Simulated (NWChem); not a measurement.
**[CH3BF3]− (SMILES [BH3-]C(F)(F)F): levels of theory compared**

Aim: a comparison of 3 runs (HF/STO-3G, HF/3-21G, B3LYP/6-31G*) of [CH3BF3]−. 

The results are computed with NWChem 7.3.0.

**1. The structure to begin with**

The species is [CH3BF3]− (8 atoms), meant as a singlet with charge -1. SMILES: `[BH3-]C(F)(F)F`. The shape is that of a GFN2-xTB optimisation.

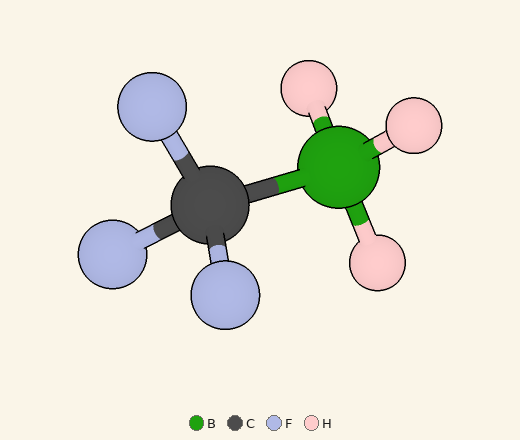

Viewed from a chosen angle; boron green, carbon dark grey, fluorine light blue, hydrogen pink.

**2. Energy and gradient at HF/STO-3G (run 1)**

Input file run.py:

```python
from ase import Atoms
from ase.calculators.nwchem import NWChem

system = Atoms(['B', 'C', 'F', 'F', 'F', 'H', 'H', 'H'], positions=[
    [-0.732050, 0.163180, 0.509770],
    [0.589250, -0.131140, -0.409020],
    [1.789340, -0.150920, 0.262510],
    [0.592830, -1.336230, -1.073140],
    [0.822880, 0.773160, -1.419780],
    [-0.795490, -0.711870, 1.336580],
    [-0.579900, 1.245170, 1.019000],
    [-1.686860, 0.148650, -0.225910],
])

calc = NWChem(
    label='work',
    theory='scf',
    memory='2200 mb',
    basis='STO-3G',
    basispar='spherical bse',
    charge=-1,
    scf={'nopen': '0', 'rhf': None, 'thresh': '1e-08', 'maxiter': '80'},
)
system.calc = calc

forces = system.get_forces()
print(f"energy = {system.get_potential_energy():.6f} eV")
print("forces (eV/A):")
for s, f in zip(system.symbols, forces):
    print(f"{s:2s} {f[0]:10.5f} {f[1]:10.5f} {f[2]:10.5f}")
print("dipole (e A):", system.get_dipole_moment().round(4))
```

Run with:

```bash
export ASE_NWCHEM_COMMAND="nwchem PREFIX.nwi > PREFIX.nwo"
python run.py
```

Output:

```text
energy = -9729.883309 eV
forces (eV/A):
B    -1.03194    0.22955    0.71477
C    -0.09431    0.02386    0.02710
F     0.89860    0.03373    0.83011
F    -0.24698   -1.07467   -0.44809
F    -0.04062    0.89850   -0.76686
H    -0.03903    0.85849   -0.71857
H    -0.24852   -1.00864   -0.41441
H     0.80280    0.03913    0.77596
dipole (e A): [ 0.1995 -0.0445 -0.1381]
```

The calculator wrote work.nwi:

```
title "work"

permanent_dir work

scratch_dir work

start work

geometry units angstrom nocenter noautosym noautoz
  B  -7.3204999999999998e-01 1.6317999999999999e-01 5.0976999999999995e-01
  C  5.8925000000000005e-01 -1.3114000000000001e-01 -4.0901999999999999e-01
  F  1.7893399999999999e+00 -1.5092000000000000e-01 2.6251000000000002e-01
  F  5.9282999999999997e-01 -1.3362300000000000e+00 -1.0731400000000000e+00
  F  8.2287999999999994e-01 7.7315999999999996e-01 -1.4197800000000000e+00
  H  -7.9549000000000003e-01 -7.1187000000000000e-01 1.3365800000000001e+00
  H  -5.7989999999999997e-01 1.2451700000000001e+00 1.0189999999999999e+00
  H  -1.6868600000000000e+00 1.4865000000000000e-01 -2.2591000000000000e-01
end

charge -1

memory 2200 mb

basis spherical bse noprint
   * library STO-3G
end

scf
  nopen 0
  rhf
  thresh 1e-08
  maxiter 80
end

task scf gradient
```

work.nwo:

```text
Northwest Computational Chemistry Package (NWChem) 7.3.0
             --------------------------------------------------------

           Job information
           ---------------

    nwchem branch   = 7.3.0
    use scalapack   = T
    input           = work.nwi
    prefix          = work.
    data base       = work/work.db
    status          = startup
    nproc           =        1

           Memory information
           ------------------

    heap     =     72089596 doubles =      550.0 Mbytes
    stack    =     72089601 doubles =      550.0 Mbytes
    global   =    144179200 doubles =     1100.0 Mbytes (distinct from heap & stack)
    total    =    288358397 doubles =     2200.0 Mbytes
    verify   = yes
    hardfail = no

[... 129 lines left out ...]
 Total energy =    -361.801569
[... 1 line left out ...]
 2-e energy   =     345.179184
[... 8 lines left out ...]
 Convergence threshold     :          1.000E-08
[... 13 lines left out ...]
       Final RHF  results
[... 3 lines left out ...]
      One-electron energy =   -880.942839055715
[... 1 line left out ...]
 Nuclear repulsion energy =    185.422563537441
[... 36 lines left out ...]
                       ROHF Final Molecular Orbital Analysis
[... 224 lines left out ...]
                         RHF ENERGY GRADIENTS

    atom               coordinates                        gradient
                 x          y          z           x          y          z
   1 B      -1.383374   0.308365   0.963326    0.020068  -0.004464  -0.013900
   2 C       1.113521  -0.247819  -0.772936    0.001834  -0.000464  -0.000527
   3 F       3.381362  -0.285197   0.496072   -0.017475  -0.000656  -0.016143
[... 4 lines of this table left out ...]
   8 H      -3.187703   0.280908  -0.426908   -0.015612  -0.000761  -0.015090

                 ----------------------------------------
                 |  Time  |  1-e(secs)   |  2-e(secs)   |
                 ----------------------------------------
                 |  CPU   |       0.00   |       0.16   |
                 ----------------------------------------
                 |  WALL  |       0.00   |       0.16   |
                 ----------------------------------------

 Task  times  cpu:        1.2s     wall:        1.2s
 Total times  cpu:        1.2s     wall:        1.2s
```

Run time: 2.2 s. Hardware: 1 thread of AMD EPYC 9R45 (Zen 5), shared host; peak memory 0.1 GiB.

**3. Energy and gradient at HF/3-21G (run 2)**

Input file mymol.xyz:

```xyz
8
CH3BF3
B     -0.732050     0.163180     0.509770
C      0.589250    -0.131140    -0.409020
F      1.789340    -0.150920     0.262510
F      0.592830    -1.336230    -1.073140
F      0.822880     0.773160    -1.419780
H     -0.795490    -0.711870     1.336580
H     -0.579900     1.245170     1.019000
H     -1.686860     0.148650    -0.225910
```

Input file run.py:

```python
from ase.io import read
from ase.calculators.nwchem import NWChem

atoms = read('mymol.xyz')

calc = NWChem(
    label='mymol',
    theory='scf',
    memory='2200 mb',
    basis='3-21G',
    basispar='spherical bse',
    charge=-1,
    scf={'nopen': '0', 'rhf': None, 'thresh': '1e-08', 'maxiter': '80', 'print': 'low'},
)
atoms.calc = calc

forces = atoms.get_forces()
e = atoms.get_potential_energy()
print(f"E = {e:.6f} eV")
print("forces (eV/A):")
for s, f in zip(atoms.symbols, forces):
    print(f"{s:2s} {f[0]:10.5f} {f[1]:10.5f} {f[2]:10.5f}")
```

Run with:

```bash
export ASE_NWCHEM_COMMAND="nwchem PREFIX.nwi > PREFIX.nwo"
python run.py
```

Output:

```text
E = -9814.640378 eV
forces (eV/A):
B     0.86117   -0.19078   -0.59866
C    -0.36124    0.08336    0.22410
F     0.29907    0.03872    0.46810
F    -0.22826   -0.46558   -0.12460
F    -0.13833    0.43560   -0.26858
H    -0.07878   -0.22538    0.27058
H    -0.02309    0.31249    0.18404
H    -0.33064    0.01157   -0.15499
```

The calculator wrote mymol.nwi:

```
title "mymol"

permanent_dir mymol

scratch_dir mymol

start mymol

geometry units angstrom nocenter noautosym noautoz
  B  -7.3204999999999998e-01 1.6317999999999999e-01 5.0976999999999995e-01
  C  5.8925000000000005e-01 -1.3114000000000001e-01 -4.0901999999999999e-01
  F  1.7893399999999999e+00 -1.5092000000000000e-01 2.6251000000000002e-01
  F  5.9282999999999997e-01 -1.3362300000000000e+00 -1.0731400000000000e+00
  F  8.2287999999999994e-01 7.7315999999999996e-01 -1.4197800000000000e+00
  H  -7.9549000000000003e-01 -7.1187000000000000e-01 1.3365800000000001e+00
  H  -5.7989999999999997e-01 1.2451700000000001e+00 1.0189999999999999e+00
  H  -1.6868600000000000e+00 1.4865000000000000e-01 -2.2591000000000000e-01
end

charge -1

memory 2200 mb

basis spherical bse noprint
   * library 3-21G
end

scf
  nopen 0
  rhf
  thresh 1e-08
  maxiter 80
  print low
end

task scf gradient
```

mymol.nwo:

```text
Northwest Computational Chemistry Package (NWChem) 7.3.0
             --------------------------------------------------------

           Job information
           ---------------

    nwchem branch   = 7.3.0
    use scalapack   = T
    input           = mymol.nwi
    prefix          = mymol.
    data base       = mymol/mymol.db
    status          = startup
    nproc           =        1

           Memory information
           ------------------

    heap     =     72089596 doubles =      550.0 Mbytes
    stack    =     72089601 doubles =      550.0 Mbytes
    global   =    144179200 doubles =     1100.0 Mbytes (distinct from heap & stack)
    total    =    288358397 doubles =     2200.0 Mbytes
    verify   = yes
    hardfail = no

[... 38 lines left out ...]
            Nuclear Dipole moment (a.u.)
[... 73 lines left out ...]
       Final RHF  results
       ------------------

         Total SCF energy =   -360.681384214104
      One-electron energy =   -879.559893413049
      Two-electron energy =    333.455945661504
 Nuclear repulsion energy =    185.422563537441

        Time for solution =      1.1s

                              NWChem Gradients Module
                              -----------------------

                         RHF ENERGY GRADIENTS

    atom               coordinates                        gradient
                 x          y          z           x          y          z
   1 B      -1.383374   0.308365   0.963326   -0.016747   0.003710   0.011642
   2 C       1.113521  -0.247819  -0.772936    0.007025  -0.001621  -0.004358
   3 F       3.381362  -0.285197   0.496072   -0.005816  -0.000753  -0.009103
[... 4 lines of this table left out ...]
   8 H      -3.187703   0.280908  -0.426908    0.006430  -0.000225   0.003014

 Task  times  cpu:        1.4s     wall:        1.4s
 Total times  cpu:        1.4s     wall:        1.4s
```

Wall time 2.4 s (1 thread of AMD EPYC 9R45 (Zen 5), shared host); peak memory 0.1 GiB.

**4. Energy and forces at B3LYP/6-31G(d) (Cartesian functions) (run 3)**

Input file ch3bf3.nw:

```
start ch3bf3
title "CH3BF3"
memory 2200 mb
charge -1

geometry units angstroms noautosym nocenter noautoz
  B       -0.732050       0.163180       0.509770
  C        0.589250      -0.131140      -0.409020
  F        1.789340      -0.150920       0.262510
  F        0.592830      -1.336230      -1.073140
  F        0.822880       0.773160      -1.419780
  H       -0.795490      -0.711870       1.336580
  H       -0.579900       1.245170       1.019000
  H       -1.686860       0.148650      -0.225910
end

basis
  B library 6-31G*
  C library 6-31G*
  F library 6-31G*
  H library 6-31G*
end

dft
  xc b3lyp
  grid xfine
  convergence energy 1e-08
  iterations 100
  mulliken
end

task dft gradient
```

Run with:

```bash
nwchem ch3bf3.nw > ch3bf3.out
```

Output:

```text
[...]
          Wavefunction type:  closed shell.
          No. of atoms     :     8
          No. of electrons :    42
[...]
          Charge           :    -1
          Spin multiplicity:     1
[...]
          AO basis - number of functions:    81
[...]
              XC Information
              --------------
                         B3LYP Method XC Potential
                     Hartree-Fock (Exact) Exchange  0.200
                        Slater Exchange Functional  0.800 local
                    Becke 1988 Exchange Functional  0.720 non-local
              Lee-Yang-Parr Correlation Functional  0.810
                  VWN I RPA Correlation Functional  0.190 local
[...]
 d= 0,ls=0.0,diis     1   -364.0975533019 -5.50D+02  2.21D-02  2.05D+00     2.2
[...]
 d= 0,ls=0.0,diis     8   -364.3265858364 -8.02D-09  3.18D-06  9.35D-08    15.9
         Total DFT energy =     -364.326585836422
      One electron energy =     -882.680981380036
           Coulomb energy =      375.265008462823
    Exchange-Corr. energy =      -42.333176456650
 Nuclear repulsion energy =      185.422563537441
[...]
      Total Density - Mulliken Population Analysis
     ---------------------------------------------
    Atom       Charge   Shell Charges
 -----------   ------   -------------------------------------------------------
    1 B    5     5.16   1.99  0.51  1.64  0.29  0.65  0.07
    2 C    6     5.29   1.99  0.76  1.74  0.33  0.39  0.08
    3 F    9     9.34   1.99  0.94  3.32  0.98  2.06  0.05
    4 F    9     9.35   1.99  0.94  3.32  0.98  2.06  0.05
    5 F    9     9.35   1.99  0.94  3.32  0.98  2.06  0.05
    6 H    1     1.17   0.52  0.65
    7 H    1     1.17   0.52  0.65
    8 H    1     1.17   0.52  0.65
[...]
  wavefunction    = closed shell
                         DFT ENERGY GRADIENTS
    atom               coordinates                        gradient
                 x          y          z           x          y          z
   1 B      -1.383374   0.308365   0.963326   -0.015386   0.003408   0.010670
   2 C       1.113521  -0.247819  -0.772936    0.007656  -0.001743  -0.004913
   3 F       3.381362  -0.285197   0.496072   -0.007545  -0.000541  -0.008879
   4 F       1.120286  -2.525109  -2.027941    0.003494   0.010146   0.003560
   5 F       1.555018   1.461061  -2.682995    0.001557  -0.008950   0.006649
   6 H      -1.503258  -1.345239   2.525770    0.001698   0.006119  -0.006936
   7 H      -1.095852   2.353030   1.925631    0.000174  -0.008238  -0.004621
   8 H      -3.187703   0.280908  -0.426908    0.008353  -0.000201   0.004471
[...]
```

It took 20 s on 1 thread of AMD EPYC 9R45 (Zen 5), shared host; peak memory 0.14 GiB.

**5. Overview of the runs**

```csv
run,level,Cartesian functions,iteration cap,energy (Eh),HOMO energy (eV),LUMO energy (eV),HOMO–LUMO gap (eV),wall time
1,HF/STO-3G,no,80,-357.566619,-2.64,21.75,24.39,2.2 s
2,HF/3-21G,no,80,-360.681384,–,–,–,2.4 s
3,B3LYP/6-31G* (Cartesian functions),yes,100,-364.326586,-2.26,9.58,11.84,20 s
```

**6. Results**

```
                                                    quantity          value
                                         run 3: total energy  -364.32659 Eh
                                          run 3: HOMO energy       -2.26 eV
                                          run 3: LUMO energy        9.58 eV
run 3: HOMO–LUMO gap (to an unbound level, set by the basis)       11.84 eV
                             run 3: largest force on an atom     0.979 eV/Å
```

In run 1 the basis is minimal, so the values are rough. All runs together took 25 s, the longest 20 s.
